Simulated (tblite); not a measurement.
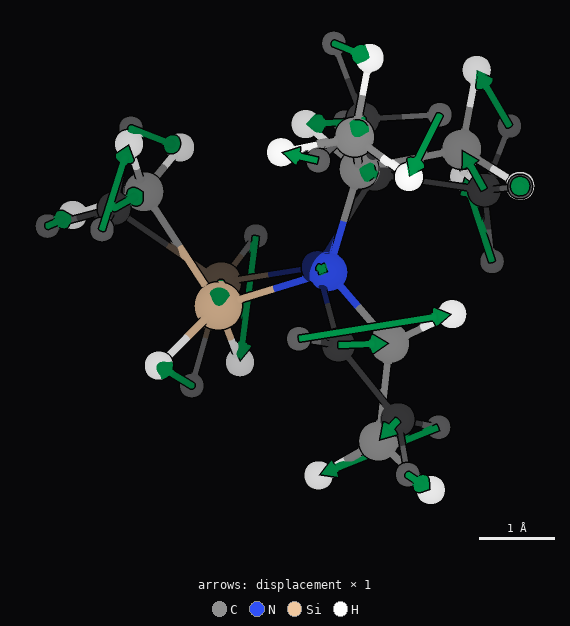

A relaxation of C6H15NSi. The starting structure is drawn faded, the final one solid; green arrows show the displacements, at their true length. The two geometries are superimposed by the best rigid fit.

Style: ball-and-stick. Shown at a tilt.

These are results of tblite, GFN2-xTB geometry optimisation, gas phase, not measurements. 

Question: Atoms of which element are displaced furthest, and by how much?

Answer: Hydrogen: up to 2.20 Å, against 0.81 Å for carbon.

Question: What did the optimiser do to the structure, and how much energy did it gain?

Answer: An H atom moves most after the best rigid fit: 2.20 Å. Largest moves by element: H 2.20 Å, C 0.81 Å, Si 0.62 Å, N 0.18 Å. Among the contacts that change: N–Si 1.797 → 1.735 Å, C–N 1.425 → 1.380 Å, C–H 1.133 → 1.087 Å, C–H 1.105 → 1.075 Å. Bond angles that change, for instance: N–Si–C 103.0° → 110.5°, H–C–H 114.6° → 108.5°, C–C–H 105.8° → 111.7°. Among other motions, groups turn about C–N by about 80°, N–Si by about 75°, C–C by about 55°. After 224 geometry steps the energy has fallen by 27.3 kcal/mol. The run took 3.1 s on 1 thread of Arm Neoverse N1, with other jobs on the host.
